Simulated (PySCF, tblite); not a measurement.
# C₄H₄F₃NO: a rotation path, then NMR shifts on frames

Aim: move C₄H₄F₃NO (`C=C(C(N)=O)C(F)(F)F`) away from its starting geometry and see how NMR shifts follow the geometry.

The runs use tblite 0.8.0 and PySCF 2.14.0, with density-fitted response routines of our own; the level of theory stands in each step. All values are computed, except where a source is named. Atoms are numbered from 0 throughout.

## 1. The molecule as given

13 atoms, charge 0, multiplicity 1; geometry from: GFN2-xTB.

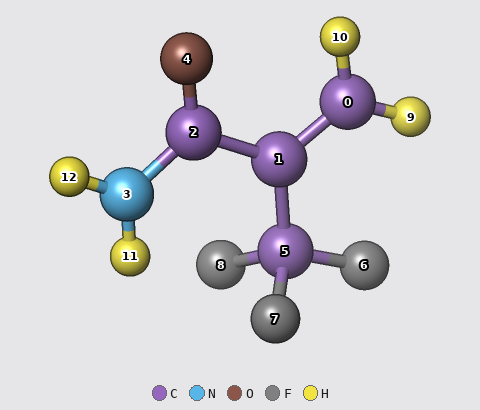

As it starts; carbon purple, nitrogen blue, oxygen brown, fluorine grey, hydrogen yellow, atoms numbered.

## 2. The rotation path with GFN2-xTB

The job: settings as JSON, then the geometry in Å.

```
{"job": {"kind": "neb", "xc": "GFN2-xTB", "basis": "xTB", "atoms": [2, 1, 5, 8], "turn": 120}, "charge": 0, "multiplicity": 1}
C     -0.873024     1.654313    -0.019029
C     -0.300420     0.456491    -0.027133
C      1.098448     0.300355     0.513823
N      1.632602    -0.936132     0.461916
O      1.692987     1.250874     0.967705
C     -1.022902    -0.746042    -0.566524
F     -2.256855    -0.467430    -0.995519
F     -0.378335    -1.310728    -1.608482
F     -1.153090    -1.725984     0.350961
H     -1.867491     1.832740    -0.390199
H     -0.315692     2.486904     0.378134
H      1.174314    -1.748444     0.090646
H      2.565069    -1.046429     0.825974
```

With the program's defaults for keys left out, this is: GFN2-xTB climbing-image nudged elastic band, gas phase.

Command:

```bash
$ OMP_NUM_THREADS=1 python probes_run.py task.json out
```

One launch serves the whole session: the jobs run in the order shown.

Standard output:

```text
image   E - E0 / eV
  0       0.0000
  1       0.0225
  2       0.0653
  3       0.1011
  4       0.1136
  5       0.0986
  6       0.0618
  7       0.0201
  8       0.0000
```

The final band, with the dihedral C2–C1–C5–F8:

| image | dihedral (°) | energy (eV) | energy (kcal/mol) |
| --- | --- | --- | --- |
| 0 | 59 | 0.000 | 0.0 |
| 1 | 73 | 0.022 | 0.5 |
| 2 | 88 | 0.065 | 1.5 |
| 3 | 104 | 0.101 | 2.3 |
| 4 | 121 | 0.114 | 2.6 |
| 5 | 137 | 0.099 | 2.3 |
| 6 | 153 | 0.062 | 1.4 |
| 7 | 167 | 0.020 | 0.5 |
| 8 | 179 | 0.000 | 0.0 |

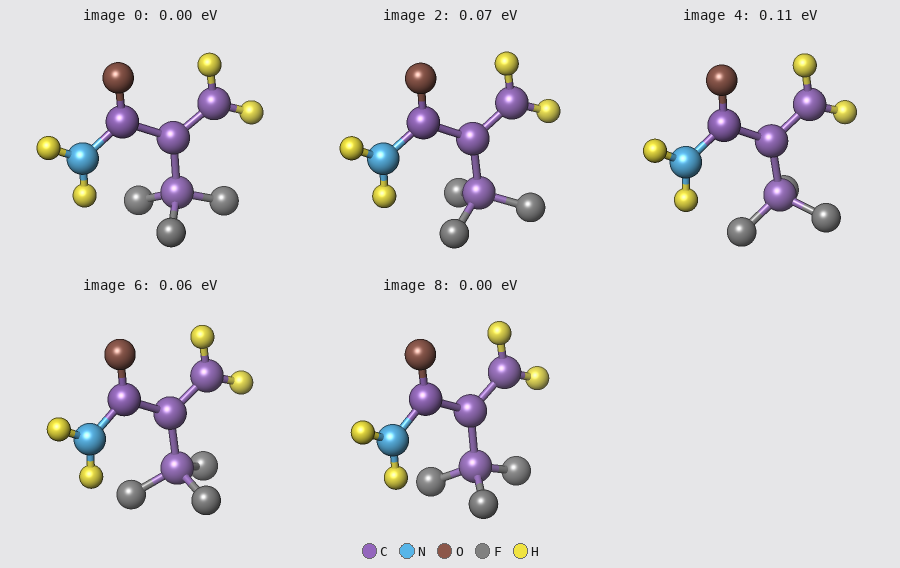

Images along the band.

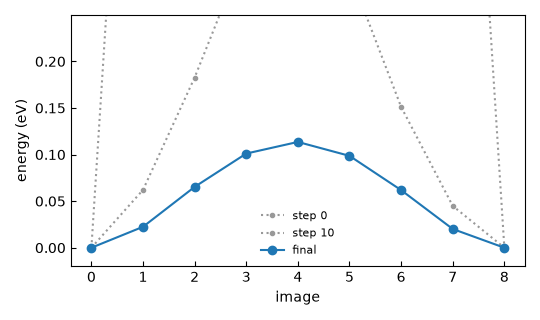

Energy along the band, early and final.

## 3. Nuclear shieldings: image 0, PBE0/pcSseg-1

The job: settings as JSON, then the geometry in Å.

```
{"job": {"kind": "nmr", "xc": "PBE0", "basis": "pcSseg-1", "pop": false}, "charge": 0, "multiplicity": 1}
C     -0.873000     1.654300    -0.019000
C     -0.300400     0.456500    -0.027100
C      1.098400     0.300400     0.513800
N      1.632600    -0.936100     0.461900
O      1.693000     1.250900     0.967700
C     -1.022900    -0.746000    -0.566500
F     -2.256900    -0.467400    -0.995500
F     -0.378300    -1.310700    -1.608500
F     -1.153100    -1.726000     0.351000
H     -1.867500     1.832700    -0.390200
H     -0.315700     2.486900     0.378100
H      1.174300    -1.748400     0.090600
H      2.565100    -1.046400     0.826000
```

Level: GIAO PBE0/pcSseg-1 NMR shielding, non-relativistic, gas phase.

Standard output:

```text
coarse grid: 12232 points
cycle   1  E = -583.3507709778  dE =  1.690e+00  |g| = 1.205e+00  |ddm| = 3.388e+00
cycle   2  E = -582.5683622910  dE =  7.824e-01  |g| = 2.375e+00  |ddm| = 3.570e+00
cycle   3  E = -583.5880304518  dE = -1.020e+00  |g| = 3.674e-01  |ddm| = 2.964e+00
cycle   4  E = -583.6122211436  dE = -2.419e-02  |g| = 1.140e-01  |ddm| = 3.425e-01
cycle   5  E = -583.6142983404  dE = -2.077e-03  |g| = 2.698e-02  |ddm| = 8.487e-02
cycle   6  E = -583.6144582516  dE = -1.599e-04  |g| = 7.626e-03  |ddm| = 2.659e-02
cycle   7  E = -583.6144692006  dE = -1.095e-05  |g| = 2.689e-03  |ddm| = 7.213e-03
cycle   8  E = -583.6144707536  dE = -1.553e-06  |g| = 8.032e-04  |ddm| = 2.414e-03
final grid: 123336 points
cycle   9  E = -583.6941512347  dE = -3.224e-05  |g| = 1.232e-02  |ddm| = 3.159e-02
cycle  10  E = -583.6940733990  dE =  7.784e-05  |g| = 2.393e-02  |ddm| = 2.830e-02
cycle  11  E = -583.6941793135  dE = -1.059e-04  |g| = 2.123e-03  |ddm| = 2.053e-02
cycle  12  E = -583.6941802229  dE = -9.094e-07  |g| = 3.862e-04  |ddm| = 1.860e-03
cycle  13  E = -583.6941802449  dE = -2.193e-08  |g| = 1.819e-04  |ddm| = 4.386e-04
cycle  14  E = -583.6941802519  dE = -7.079e-09  |g| = 6.192e-05  |ddm| = 1.921e-04
cycle  15  E = -583.6941802526  dE = -7.012e-10  |g| = 1.461e-05  |ddm| = 4.872e-05
converged SCF energy = -583.6941802526

GIAO shielding tensors (ppm)
atom      isotropic    diamagn.    paramagn.     s11        s22        s33       span
  0 C       44.449     250.285    -205.836    -75.696     30.439    178.605    254.301
  1 C       48.096     265.878    -217.783    -60.699     74.789    130.197    190.896
  2 C       26.662     240.916    -214.254    -68.469     50.893     97.561    166.031
  3 N      152.197     323.627    -171.431     65.500    162.633    228.457    162.957
  4 O      -52.005     400.241    -452.246   -315.358   -178.429    337.772    653.130
  5 C       54.309     239.044    -184.735     49.144     51.307     62.475     13.331
  6 F      262.649     472.207    -209.559    186.848    256.425    344.673    157.826
  7 F      244.309     475.061    -230.752    155.979    245.286    331.662    175.682
  8 F      244.745     475.051    -230.306    156.966    246.059    331.211    174.245
  9 H       24.970      29.599      -4.630     21.110     23.902     29.897      8.787
 10 H       24.351      29.889      -5.538     21.743     22.982     28.328      6.585
 11 H       26.138      33.319      -7.181     20.060     28.126     30.227     10.167
 12 H       26.713      29.759      -3.045     22.192     23.105     34.843     12.651
```

It took 19 s on 1 thread of Arm Neoverse V1, shared host; peak memory 0.77 GiB.

Shifts follow as δ = σ(reference) − σ, with reference shieldings (ppm) from runs at the same level and on the same kind of geometry: 1H TMS 31.72, 13C TMS 186.9, 19F CFCl3 170.9, 15N NH3 267.7, 17O H2O 336.1. The references are single molecules in the gas phase, so shifts against H2O, NH3, PH3, H3PO4 or CFCl3 are not on the usual liquid scales and can be off by tens of ppm. Each atom is listed at this fixed geometry, with no averaging over motion; a spectrum would average atoms that exchange fast.

| atoms | environment | σ (ppm) | δ (ppm) |
| --- | --- | --- | --- |
| C2 | amide carbonyl carbon | 26.7 | 160.3 |
| C0 | β carbon of a C=C–C=O unit | 44.4 | 142.5 |
| C1 | α carbon of a C=C–C=O unit | 48.1 | 138.8 |
| C5 | CF3 carbon | 54.3 | 132.6 |
| H10 | hydrogen on a β carbon of a C=C–C=O unit | 24.35 | 7.37 |
| H9 | hydrogen on a β carbon of a C=C–C=O unit | 24.97 | 6.75 |
| H11 | hydrogen on an amide-type nitrogen | 26.14 | 5.58 |
| H12 | hydrogen on an amide-type nitrogen | 26.71 | 5.00 |
| N3 | amide-type nitrogen | 152.2 | 115.5 |
| O4 | amide-type carbonyl oxygen | -52.0 | 388.1 |
| F7 | fluorine of a CF3 group | 244.3 | -73.4 |
| F8 | fluorine of a CF3 group | 244.7 | -73.8 |
| F6 | fluorine of a CF3 group | 262.6 | -91.7 |

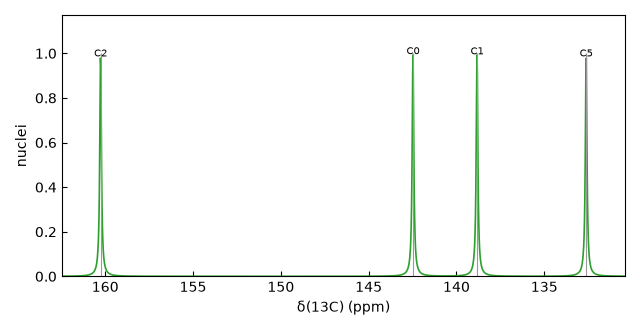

13C lines at the computed shifts, without couplings. Lines are broadened to a width of 0.11 ppm (Lorentzian).

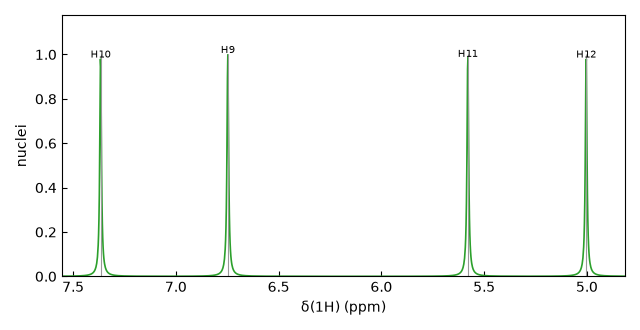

1H lines at the computed shifts, without couplings. Lines are broadened to a width of 0.01 ppm (Lorentzian).

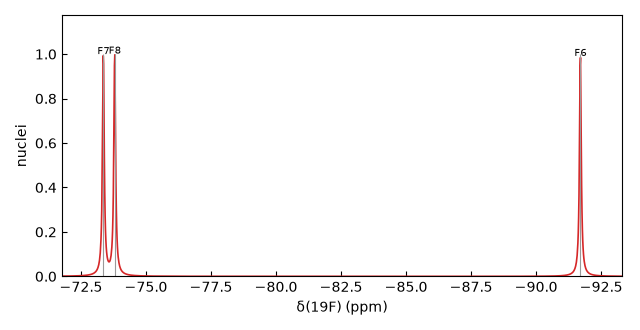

19F lines at the computed shifts, without couplings. Lines are broadened to a width of 0.08 ppm (Lorentzian).

## 4. Nuclear shieldings: image 2, PBE0/pcSseg-1

The job: settings as JSON, then the geometry in Å.

```
{"job": {"kind": "nmr", "xc": "PBE0", "basis": "pcSseg-1", "pop": false}, "charge": 0, "multiplicity": 1}
C     -0.900600     1.595200     0.088200
C     -0.290900     0.419000    -0.018500
C      1.133000     0.305400     0.469700
N      1.725400    -0.902100     0.397600
O      1.699200     1.279300     0.912100
C     -1.065200    -0.748400    -0.571100
F     -2.008100    -0.361800    -1.439400
F     -0.324800    -1.661400    -1.227800
F     -1.700400    -1.427400     0.403100
H     -1.914400     1.759000    -0.234400
H     -0.354600     2.419700     0.517100
H      1.303500    -1.727700     0.014300
H      2.693600    -0.948400     0.671200
```

With the program's defaults for keys left out, this is: GIAO PBE0/pcSseg-1 NMR shielding, non-relativistic, gas phase.

Standard output:

```text
coarse grid: 12232 points
cycle   1  E = -583.3476561697  dE =  1.691e+00  |g| = 1.205e+00  |ddm| = 3.365e+00
cycle   2  E = -582.5525761175  dE =  7.951e-01  |g| = 2.388e+00  |ddm| = 3.606e+00
cycle   3  E = -583.5849411214  dE = -1.032e+00  |g| = 3.694e-01  |ddm| = 3.009e+00
cycle   4  E = -583.6093425162  dE = -2.440e-02  |g| = 1.162e-01  |ddm| = 3.463e-01
cycle   5  E = -583.6115045640  dE = -2.162e-03  |g| = 2.722e-02  |ddm| = 8.616e-02
cycle   6  E = -583.6116682507  dE = -1.637e-04  |g| = 7.737e-03  |ddm| = 2.697e-02
cycle   7  E = -583.6116795227  dE = -1.127e-05  |g| = 2.749e-03  |ddm| = 7.394e-03
cycle   8  E = -583.6116811478  dE = -1.625e-06  |g| = 8.144e-04  |ddm| = 2.458e-03
final grid: 123336 points
cycle   9  E = -583.6917849280  dE = -3.158e-05  |g| = 1.252e-02  |ddm| = 2.691e-02
cycle  10  E = -583.6917052772  dE =  7.965e-05  |g| = 2.423e-02  |ddm| = 2.849e-02
cycle  11  E = -583.6918139300  dE = -1.087e-04  |g| = 2.191e-03  |ddm| = 2.069e-02
cycle  12  E = -583.6918148892  dE = -9.592e-07  |g| = 3.969e-04  |ddm| = 1.927e-03
cycle  13  E = -583.6918149124  dE = -2.317e-08  |g| = 1.870e-04  |ddm| = 4.441e-04
cycle  14  E = -583.6918149200  dE = -7.605e-09  |g| = 6.241e-05  |ddm| = 1.971e-04
cycle  15  E = -583.6918149207  dE = -7.117e-10  |g| = 1.490e-05  |ddm| = 4.764e-05
converged SCF energy = -583.6918149207

GIAO shielding tensors (ppm)
atom      isotropic    diamagn.    paramagn.     s11        s22        s33       span
  0 C       40.539     250.581    -210.042    -82.442     26.876    177.183    259.624
  1 C       47.409     265.165    -217.756    -64.068     73.967    132.328    196.396
  2 C       26.597     241.044    -214.447    -68.340     51.692     96.439    164.779
  3 N      153.059     323.701    -170.642     66.772    162.553    229.851    163.079
  4 O      -52.548     400.306    -452.854   -312.625   -175.587    330.569    643.194
  5 C       54.139     238.298    -184.159     48.909     50.561     62.947     14.037
  6 F      249.456     472.425    -222.969    176.781    230.739    340.847    164.066
  7 F      259.221     475.067    -215.846    181.753    260.229    335.680    153.927
  8 F      232.958     474.041    -241.083    144.397    226.985    327.492    183.095
  9 H       24.873      29.441      -4.568     20.537     24.104     29.978      9.441
 10 H       24.170      30.051      -5.881     21.422     22.841     28.246      6.823
 11 H       25.756      33.406      -7.650     18.898     27.677     30.692     11.793
 12 H       26.753      29.711      -2.959     22.147     23.229     34.882     12.735
```

Wall time 18 s (1 thread of Arm Neoverse V1, shared host); peak memory 0.82 GiB.

This run: δ C2 160.3, C0 146.4, C1 139.5, C5 132.8, H10 7.55, H9 6.84 ppm.

(Part 1 of 2 ends here.)
